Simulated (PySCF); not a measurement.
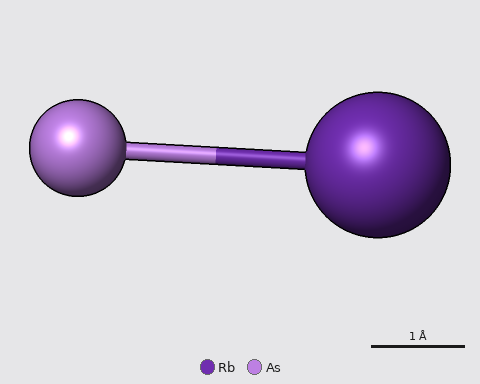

A diatomic species, drawn at its M06-2X/STO-3G (UKS) bond length. Charge +1, quartet. Singly occupied orbitals: π↑↑ σ↑. Program: PySCF 2.14.0; non-relativistic.

Give the equilibrium distance, the harmonic wavenumber and the dissociation energy to ground-configuration atoms with BHandHLYP/STO-3G (UKS); M06-2X/STO-3G (UKS).

The species is RbAs⁺.

```tsv
level	r_e (Å)	ω_e (cm⁻¹)	D_e (eV)
BHandHLYP/STO-3G (UKS)	3.283	131	0.46
M06-2X/STO-3G (UKS)	3.243	142	0.61
```
